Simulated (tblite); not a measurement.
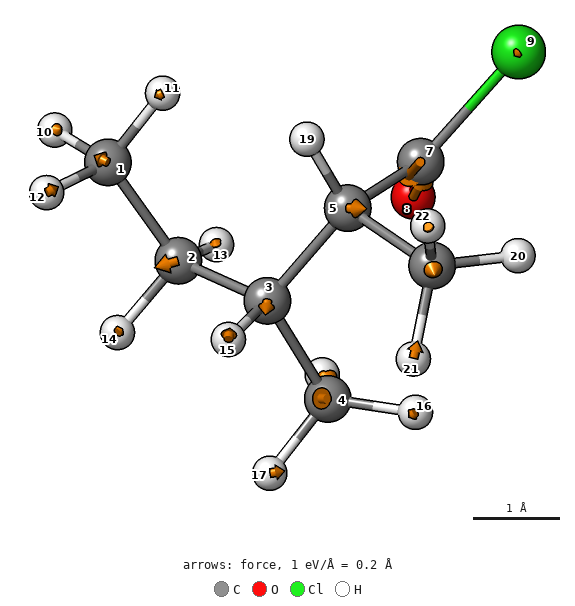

Starting geometry of C$_{7}$H$_{13}$ClO with the computed forces as orange arrows. Style: ball-and-stick. Shown at a tilt.

Level of theory: tblite 0.8.0, GFN2-xTB geometry optimisation, gas phase. 

What follows when this structure is relaxed?

It isn't relaxed: the largest force vector, on a C atom, is 4.16 eV/Å. The final displacements have little in common with the starting forces (cosine between the two patterns 0.20). The energy falls by 0.899 eV in 134 geometry steps. An H atom moves most after the best rigid fit: 0.98 Å. Largest moves by element: H 0.98 Å, Cl 0.87 Å, O 0.34 Å, C 0.14 Å. Some distances before and after: C–H 1.140 → 1.086 Å, C–O 1.235 → 1.182 Å, C–C 1.500 → 1.535 Å, C–C 1.513 → 1.544 Å. Among the angles between lasting bonds that change: C–C–O 121.6° → 130.3°, C–C–Cl 119.4° → 111.1°, H–C–H 116.1° → 107.9°. Groups turn about C–C by about 55°, C–C by about 30°, C–C by about 25°.
